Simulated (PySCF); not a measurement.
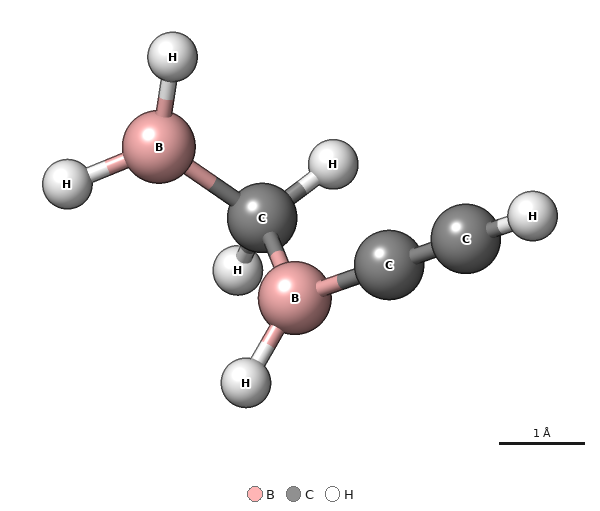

*The structure (ball-and-stick view, seen at a tilt).*

# Property calculation of C₃H₆B₂

The run: property calculation of C₃H₆B₂. Method and program: HF/6-311G*, RHF, IEF-PCM solvent ethanol (PySCF 2.14.0).

The geometry comes from this level: GFN2-xTB.

## Input file (input.py)
```python
# BCBC#C
import numpy
from pyscf import gto, scf, lo, solvent

mol = gto.M(
    atom='geometry.xyz',
    charge=0,
    basis='6-311g*',
    max_memory=1860,
    verbose=4,
)

hf = mol.RHF()
hf = hf.PCM()
hf.with_solvent.method = 'IEF-PCM'
hf.with_solvent.eps = 24.852  # ethanol
hf.kernel()

e_tot = hf.e_tot
print('E = %.10f Eh' % e_tot)
hf.analyze()
quad = hf.quad_moment()
occ = hf.mo_coeff[:, hf.mo_occ > 0]
iaos = lo.vec_lowdin(lo.iao.iao(mol, occ), hf.get_ovlp())
c = iaos.T @ hf.get_ovlp() @ occ
pop_iao, q_iao = scf.hf.mulliken_pop(lo.iao.reference_mol(mol), (c * hf.mo_occ[hf.mo_occ > 0]) @ c.T, numpy.eye(c.shape[0]), verbose=0)
print('IAO charges', numpy.round(q_iao, 4))
```

## File geometry.xyz
```
11

B     -0.012430     1.620850     0.900850
C     -0.900380     0.663400     0.037940
B     -0.342730    -0.791440     0.300540
C      0.620060    -1.406860    -0.675260
C      1.379750    -1.903820    -1.469510
H      0.911110     2.158080     0.425100
H     -0.249350     1.781760     2.034630
H     -1.935620     0.702040     0.375680
H     -0.849800     0.910860    -1.021100
H     -0.665740    -1.397060     1.251020
H      2.045140    -2.337800    -2.159900
```

Hardware: 1 thread of Intel Xeon @ 2.50GHz (Skylake/Cascade Lake), 189 GiB of memory available, shared host.

Launched with:
```bash
OMP_NUM_THREADS=1 python input.py
```

## The program's output
```
PySCF version 2.14.0

[INPUT] num. atoms = 11
[INPUT] num. electrons = 34
[INPUT] charge = 0
[INPUT] spin (= nelec alpha-beta = 2S) = 0
[INPUT] symmetry False subgroup None
[INPUT] Mole.unit = angstrom
[INPUT] Symbol           X                Y                Z      unit          X                Y                Z       unit  Magmom
[INPUT]  1 B     -0.012430000000   1.620850000000   0.900850000000 AA   -0.023489295728   3.062962589001   1.702359779314 Bohr   0.0
[INPUT]  2 C     -0.900380000000   0.663400000000   0.037940000000 AA   -1.701471608036   1.253644311036   0.071696209166 Bohr   0.0
[INPUT]  3 B     -0.342730000000  -0.791440000000   0.300540000000 AA   -0.647665834672  -1.495604844026   0.567938289477 Bohr   0.0
[INPUT]  4 C      0.620060000000  -1.406860000000  -0.675260000000 AA    1.171743580798  -2.658580095606  -1.276056462874 Bohr   0.0
[INPUT]  5 C      1.379750000000  -1.903820000000  -1.469510000000 AA    2.607349620369  -3.597698390469  -2.776971437310 Bohr   0.0
[INPUT]  6 H      0.911110000000   2.158080000000   0.425100000000 AA    1.721748369352   4.078180154901   0.803322575553 Bohr   0.0
[INPUT]  7 H     -0.249350000000   1.781760000000   2.034630000000 AA   -0.471203209160   3.367038419705   3.844893464824 Bohr   0.0
[INPUT]  8 H     -1.935620000000   0.702040000000   0.375680000000 AA   -3.657791681231   1.326663328490   0.709932310477 Bohr   0.0
[INPUT]  9 H     -0.849800000000   0.910860000000  -1.021100000000 AA   -1.605889260655   1.721275937821  -1.929599345793 Bohr   0.0
[INPUT] 10 H     -0.665740000000  -1.397060000000   1.251020000000 AA   -1.258066270168  -2.640060779585   2.364085176353 Bohr   0.0
[INPUT] 11 H      2.045140000000  -2.337800000000  -2.159900000000 AA    3.864754486393  -4.417801734008  -4.081619456448 Bohr   0.0

nuclear repulsion = 119.539469323354
number of shells = 58
number of NR pGTOs = 185
number of NR cGTOs = 108
basis = 6-311g*
ecp = {}

******** <class 'pyscf.solvent._attach_solvent.PCMRHF'> ********
method = PCMRHF
initial guess = minao
damping factor = 0
level_shift factor = 0
DIIS = <class 'pyscf.scf.diis.CDIIS'>
diis_start_cycle = 1
diis_space = 8
diis_damp = 0
SCF conv_tol = 1e-09
SCF conv_tol_grad = None
SCF max_cycles = 50
direct_scf = True
direct_scf_tol = 1e-13
******** <class 'pyscf.solvent.pcm.PCM'> (In testing) ********

WARN: PCM is an experimental feature. It is still in testing.
Features and APIs may be changed in the future.

lebedev_order = 29 (302 grids per sphere)
eps = 24.852
frozen = False
Set gradient conv threshold to 3.16228e-05
Initial guess from minao.
PCM E_diel = -0.000258505967653002
Solvent Energy = -0.000258505967653002
init E= -167.138581369545
  HOMO = -0.275646550024076  LUMO = -0.0430527240805336  gap/eV = 6.32920
PCM E_diel = -0.00580985601713422
Solvent Energy = -0.00580985601713422
cycle= 1 E= -166.359332142306  delta_E= 0.779  |g|= 0.379  |ddm|= 2.45
  HOMO = -0.399608721998938  LUMO = 0.0311039356507141  gap/eV = 11.72029
PCM E_diel = -0.00488360811914531
Solvent Energy = -0.00488360811914531
cycle= 2 E= -166.417953456556  delta_E= -0.0586  |g|= 0.109  |ddm|= 0.502
  HOMO = -0.394702687126671  LUMO = 0.0502314306395064  gap/eV = 12.10727
PCM E_diel = -0.00531236815396499
Solvent Energy = -0.00531236815396499
cycle= 3 E= -166.422849590349  delta_E= -0.0049  |g|= 0.0491  |ddm|= 0.19
  HOMO = -0.394148171786519  LUMO = 0.0515959099067835  gap/eV = 12.12931
PCM E_diel = -0.00511961657213876
Solvent Energy = -0.00511961657213876
cycle= 4 E= -166.423581887301  delta_E= -0.000732  |g|= 0.013  |ddm|= 0.0488
  HOMO = -0.394860750647938  LUMO = 0.050057159247558  gap/eV = 12.10683
PCM E_diel = -0.00516877466147686
Solvent Energy = -0.00516877466147686
cycle= 5 E= -166.42365581022  delta_E= -7.39e-05  |g|= 0.00373  |ddm|= 0.0145
  HOMO = -0.395192394990419  LUMO = 0.0503945098307028  gap/eV = 12.12504
PCM E_diel = -0.00517475115442768
Solvent Energy = -0.00517475115442768
cycle= 6 E= -166.423671233045  delta_E= -1.54e-05  |g|= 0.00165  |ddm|= 0.00698
  HOMO = -0.395008986983511  LUMO = 0.0505635895687799  gap/eV = 12.12465
PCM E_diel = -0.00517284647038171
Solvent Energy = -0.00517284647038171
cycle= 7 E= -166.423675192069  delta_E= -3.96e-06  |g|= 0.00074  |ddm|= 0.00373
  HOMO = -0.395135344960568  LUMO = 0.050554791730514  gap/eV = 12.12785
PCM E_diel = -0.00517153586355809
Solvent Energy = -0.00517153586355809
cycle= 8 E= -166.423676184489  delta_E= -9.92e-07  |g|= 0.00035  |ddm|= 0.00175
  HOMO = -0.395139552761119  LUMO = 0.0505768968408074  gap/eV = 12.12856
PCM E_diel = -0.00516983089932434
Solvent Energy = -0.00516983089932434
cycle= 9 E= -166.423676448725  delta_E= -2.64e-07  |g|= 9.96e-05  |ddm|= 0.0011
  HOMO = -0.395162362997045  LUMO = 0.0505743951777298  gap/eV = 12.12911
PCM E_diel = -0.00516993250799556
Solvent Energy = -0.00516993250799556
cycle= 10 E= -166.423676465018  delta_E= -1.63e-08  |g|= 1.53e-05  |ddm|= 0.000324
  HOMO = -0.395162691280255  LUMO = 0.050575019721979  gap/eV = 12.12914
PCM E_diel = -0.0051700522050062
Solvent Energy = -0.0051700522050062
cycle= 11 E= -166.42367646524  delta_E= -2.22e-10  |g|= 4.09e-06  |ddm|= 4.22e-05
  HOMO = -0.395162816923268  LUMO = 0.0505752050186317  gap/eV = 12.12915
```

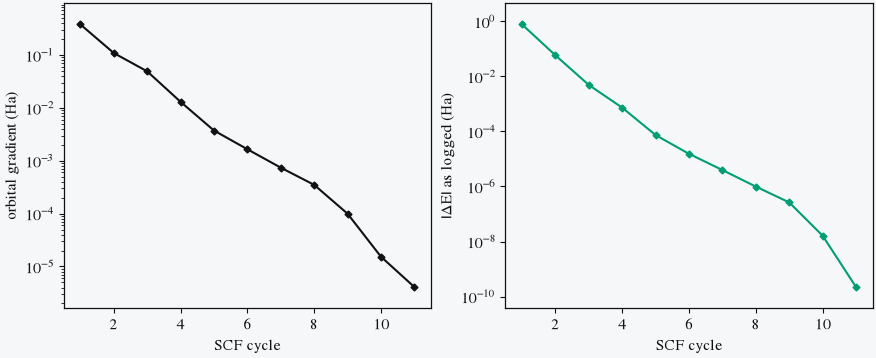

*Convergence of the self-consistent field: orbital gradient and size of the energy change against the SCF cycle.*

The residual falls at every step.

```
PCM E_diel = -0.00517007272547826
Solvent Energy = -0.00517007272547826
Extra cycle  E= -166.423676465254  delta_E= -1.42e-11  |g|= 2e-06  |ddm|= 6.79e-06
converged SCF energy = -166.423676465254
E = -166.4236764653 Eh
**** SCF Summaries ****
Total Energy =                        -166.423676465254175
Nuclear Repulsion Energy =             119.539469323354254
One-electron Energy =                 -459.134114813159272
Two-electron Energy =                  173.176139097276348
Two-electron Coulomb Energy =          198.653494783294349
DFT Exchange-Correlation Energy =      -25.477355686018001
HOMO-LUMO gap [eV] =                    12.129149378852253
**** MO energy ****
MO #1   energy= -11.2451684823972  occ= 2
MO #2   energy= -11.2179610036555  occ= 2
MO #3   energy= -11.1862583453099  occ= 2
MO #4   energy= -7.62033447048252  occ= 2
MO #5   energy= -7.60129895234389  occ= 2
MO #6   energy= -1.0380010635873   occ= 2
MO #7   energy= -0.958313860943115 occ= 2
MO #8   energy= -0.774225040109924 occ= 2
MO #9   energy= -0.697800985408058 occ= 2
MO #10  energy= -0.671137250270565 occ= 2
MO #11  energy= -0.607521556643361 occ= 2
MO #12  energy= -0.53052935526701  occ= 2
MO #13  energy= -0.512036959802217 occ= 2
MO #14  energy= -0.472089283309919 occ= 2
MO #15  energy= -0.464306576126798 occ= 2
MO #16  energy= -0.415074214707289 occ= 2
MO #17  energy= -0.395162816923268 occ= 2
MO #18  energy= 0.0505752050186317 occ= 0
MO #19  energy= 0.12254281988417   occ= 0
MO #20  energy= 0.169003743211476  occ= 0
MO #21  energy= 0.188840310317062  occ= 0
MO #22  energy= 0.203472000593848  occ= 0
MO #23  energy= 0.214928493749112  occ= 0
MO #24  energy= 0.221326021354929  occ= 0
MO #25  energy= 0.240616364467202  occ= 0
MO #26  energy= 0.259832936241903  occ= 0
MO #27  energy= 0.271915796533248  occ= 0
MO #28  energy= 0.275410456386422  occ= 0
MO #29  energy= 0.300744575702591  occ= 0
MO #30  energy= 0.34776782478621   occ= 0
MO #31  energy= 0.408534068843863  occ= 0
MO #32  energy= 0.416135197361981  occ= 0
MO #33  energy= 0.442743758762532  occ= 0
MO #34  energy= 0.455024780479052  occ= 0
MO #35  energy= 0.467090883340331  occ= 0
MO #36  energy= 0.489515214219365  occ= 0
MO #37  energy= 0.526668693479918  occ= 0
MO #38  energy= 0.5545687885279    occ= 0
MO #39  energy= 0.590585270340593  occ= 0
MO #40  energy= 0.607468780845739  occ= 0
MO #41  energy= 0.649168939301104  occ= 0
MO #42  energy= 0.669637809562278  occ= 0
MO #43  energy= 0.715420576421852  occ= 0
MO #44  energy= 0.745520833521161  occ= 0
MO #45  energy= 0.755708635669213  occ= 0
MO #46  energy= 0.766548951436128  occ= 0
MO #47  energy= 0.794792520542176  occ= 0
MO #48  energy= 0.80971996346344   occ= 0
MO #49  energy= 0.827162663970233  occ= 0
MO #50  energy= 0.84357855187165   occ= 0
MO #51  energy= 0.864147608039417  occ= 0
MO #52  energy= 0.894534503389435  occ= 0
MO #53  energy= 0.962328198790422  occ= 0
MO #54  energy= 0.975852257951923  occ= 0
MO #55  energy= 0.9938677337125    occ= 0
MO #56  energy= 1.05111938353175   occ= 0
MO #57  energy= 1.07022762607088   occ= 0
MO #58  energy= 1.14386431743435   occ= 0
MO #59  energy= 1.23007789183712   occ= 0
MO #60  energy= 1.28144177528129   occ= 0
MO #61  energy= 1.29686941902934   occ= 0
MO #62  energy= 1.34423874840902   occ= 0
MO #63  energy= 1.35174219634947   occ= 0
MO #64  energy= 1.37800042337915   occ= 0
MO #65  energy= 1.42468565664892   occ= 0
MO #66  energy= 1.44015924494362   occ= 0
MO #67  energy= 1.46690913269969   occ= 0
MO #68  energy= 1.53009809139565   occ= 0
MO #69  energy= 1.62755228710077   occ= 0
MO #70  energy= 1.71471206946091   occ= 0
MO #71  energy= 1.72020335346853   occ= 0
MO #72  energy= 1.85812935201054   occ= 0
MO #73  energy= 1.89365099686373   occ= 0
MO #74  energy= 1.95439686649466   occ= 0
MO #75  energy= 1.96422890210875   occ= 0
MO #76  energy= 2.01099518829016   occ= 0
MO #77  energy= 2.02539611424445   occ= 0
MO #78  energy= 2.13043004547522   occ= 0
MO #79  energy= 2.15790483079557   occ= 0
MO #80  energy= 2.21999683907914   occ= 0
MO #81  energy= 2.30447412687041   occ= 0
MO #82  energy= 2.314748230077     occ= 0
MO #83  energy= 2.3424165765189    occ= 0
MO #84  energy= 2.42852098438833   occ= 0
MO #85  energy= 2.53419887435622   occ= 0
MO #86  energy= 2.59623363448981   occ= 0
MO #87  energy= 2.70064160368899   occ= 0
MO #88  energy= 2.79747490097626   occ= 0
MO #89  energy= 2.85678516355661   occ= 0
MO #90  energy= 2.87541130901797   occ= 0
MO #91  energy= 2.88805696991445   occ= 0
MO #92  energy= 2.91988173360165   occ= 0
MO #93  energy= 2.99105964278648   occ= 0
MO #94  energy= 3.07660928576404   occ= 0
MO #95  energy= 3.16804894831055   occ= 0
MO #96  energy= 3.29991410565311   occ= 0
MO #97  energy= 3.32893118246693   occ= 0
MO #98  energy= 3.53790424388045   occ= 0
MO #99  energy= 3.66528614221481   occ= 0
MO #100 energy= 3.70783820154289   occ= 0
MO #101 energy= 3.80029385523861   occ= 0
MO #102 energy= 3.89390979467201   occ= 0
MO #103 energy= 3.9939322674664    occ= 0
MO #104 energy= 15.1977045786622   occ= 0
MO #105 energy= 15.4508438051899   occ= 0
MO #106 energy= 24.5090982963577   occ= 0
MO #107 energy= 24.806939950906    occ= 0
MO #108 energy= 25.999788952278    occ= 0
 ** Mulliken pop on meta-lowdin orthogonal AOs  **
 ** Mulliken pop  **
pop of  0 B 1s            1.99995
pop of  0 B 2s            0.87889
pop of  0 B 3s            0.00438
pop of  0 B 4s            0.00008
pop of  0 B 2px           0.65274
pop of  0 B 2py           0.39507
pop of  0 B 2pz           0.91167
pop of  0 B 3px           0.00583
pop of  0 B 3py           0.00508
pop of  0 B 3pz           0.00801
pop of  0 B 4px           0.00015
pop of  0 B 4py           0.00010
pop of  0 B 4pz           0.00014
pop of  0 B 3dxy          0.00211
pop of  0 B 3dyz          0.00155
pop of  0 B 3dz^2         0.00380
pop of  0 B 3dxz          0.00296
pop of  0 B 3dx2-y2       0.00127
pop of  1 C 1s            1.99999
pop of  1 C 2s            0.99734
pop of  1 C 3s            0.00080
pop of  1 C 4s            0.00001
pop of  1 C 2px           1.10508
pop of  1 C 2py           1.17908
pop of  1 C 2pz           1.11004
pop of  1 C 3px           0.00137
pop of  1 C 3py           0.00054
pop of  1 C 3pz           0.00207
pop of  1 C 4px           0.00029
pop of  1 C 4py           0.00015
pop of  1 C 4pz           0.00034
pop of  1 C 3dxy          0.00058
pop of  1 C 3dyz          0.00068
pop of  1 C 3dz^2         0.00244
pop of  1 C 3dxz          0.00200
pop of  1 C 3dx2-y2       0.00119
pop of  2 B 1s            1.99994
pop of  2 B 2s            0.81484
pop of  2 B 3s            0.00578
pop of  2 B 4s            0.00009
pop of  2 B 2px           0.45260
pop of  2 B 2py           0.76404
pop of  2 B 2pz           0.74200
pop of  2 B 3px           0.00527
pop of  2 B 3py           0.00750
pop of  2 B 3pz           0.00697
pop of  2 B 4px           0.00054
pop of  2 B 4py           0.00038
pop of  2 B 4pz           0.00046
pop of  2 B 3dxy          0.00134
pop of  2 B 3dyz          0.00298
pop of  2 B 3dz^2         0.00173
pop of  2 B 3dxz          0.00221
pop of  2 B 3dx2-y2       0.00207
pop of  3 C 1s            1.99999
pop of  3 C 2s            0.98267
pop of  3 C 3s            0.00565
pop of  3 C 4s            0.00018
pop of  3 C 2px           1.10100
pop of  3 C 2py           0.98041
pop of  3 C 2pz           1.06322
pop of  3 C 3px           0.00292
pop of  3 C 3py           0.00376
pop of  3 C 3pz           0.00366
pop of  3 C 4px           0.00029
pop of  3 C 4py           0.00017
pop of  3 C 4pz           0.00037
pop of  3 C 3dxy          0.00135
pop of  3 C 3dyz          0.00141
pop of  3 C 3dz^2         0.00122
pop of  3 C 3dxz          0.00232
pop of  3 C 3dx2-y2       0.00081
pop of  4 C 1s            1.99999
pop of  4 C 2s            1.00022
pop of  4 C 3s            0.00592
pop of  4 C 4s            0.00021
pop of  4 C 2px           0.98411
pop of  4 C 2py           1.06128
pop of  4 C 2pz           1.06851
pop of  4 C 3px           0.00301
pop of  4 C 3py           0.00265
pop of  4 C 3pz           0.00366
pop of  4 C 4px           0.00054
pop of  4 C 4py           0.00029
pop of  4 C 4pz           0.00059
pop of  4 C 3dxy          0.00162
pop of  4 C 3dyz          0.00164
pop of  4 C 3dz^2         0.00142
pop of  4 C 3dxz          0.00299
pop of  4 C 3dx2-y2       0.00110
pop of  5 H 1s            1.01257
pop of  5 H 2s            0.00481
pop of  5 H 3s            0.00079
pop of  6 H 1s            1.01316
pop of  6 H 2s            0.00476
pop of  6 H 3s            0.00080
pop of  7 H 1s            0.86955
pop of  7 H 2s            0.00588
pop of  7 H 3s            0.00234
pop of  8 H 1s            0.88146
pop of  8 H 2s            0.00613
pop of  8 H 3s            0.00242
pop of  9 H 1s            0.99709
pop of  9 H 2s            0.00549
pop of  9 H 3s            0.00109
pop of  10 H 1s           0.79426
pop of  10 H 2s           0.01240
pop of  10 H 3s           0.00537
 ** Mulliken atomic charges  **
charge of    0B =      0.12623
charge of    1C =     -0.40398
charge of    2B =      0.18925
charge of    3C =     -0.15139
charge of    4C =     -0.13975
charge of    5H =     -0.01818
charge of    6H =     -0.01872
charge of    7H =      0.12223
charge of    8H =      0.10999
charge of    9H =     -0.00366
charge of   10H =      0.18797
Dipole moment(X, Y, Z, Debye):  0.06449, -0.28675, -0.92222
Traceless quadrupole moment (Debye*A):

IAO charges [ 0.1764 -0.5438  0.2585 -0.1863 -0.1719 -0.0235 -0.024   0.1544  0.1423
 -0.0059  0.2239]
```

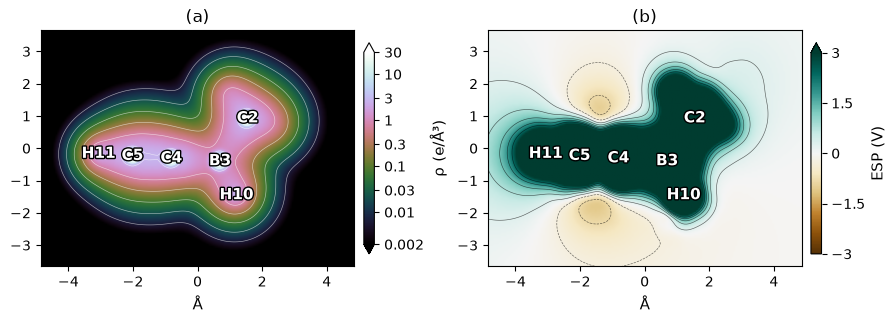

*(a) electron density; (b) molecular electrostatic potential on the plane of atoms C4, B3 and H10.*

The section cuts through C, B and H sites. C–C (1.21 Å): ρ is about 2.8 e/Å³ halfway. C–B (1.50 Å): ρ at the midpoint is about 1.6 e/Å³. B–H (1.17 Å): ρ at the midpoint is about 1.3 e/Å³.

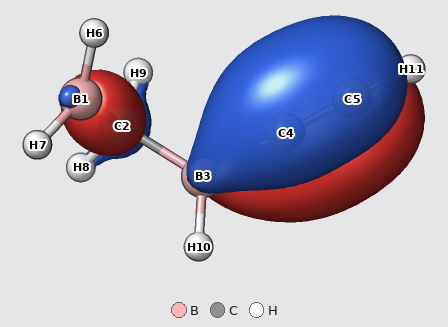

*One frontier orbital at ±0.08 Å⁻³ᐟ² (blue and red are the two phases), seen at a tilt.*

The HOMO−1, at −11.29 eV.

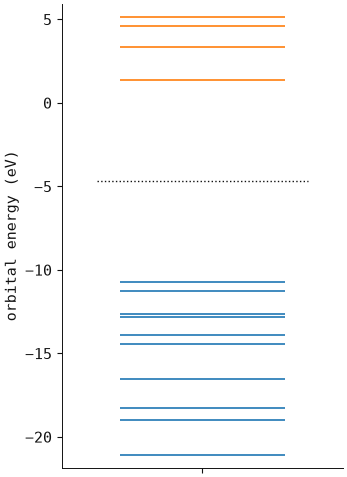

*Orbital energies near the frontier; the dotted line parts filled from empty levels, and levels within 0.02 eV of each other stand side by side.*

Highest filled −10.75 eV, lowest empty 1.38 eV, 12.13 eV apart.

## Summary

| quantity | value |
| --- | --- |
| outcome | converged |
| total energy | −166.423676 hartree |
| solvation energy | −0.005170 hartree |
| basis functions | 108 |
| HOMO | −10.75 eV |
| LUMO | 1.38 eV |
| dipole moment | 0.97 D |
| wall time | 2 min |
| peak memory | 0.49 GiB |
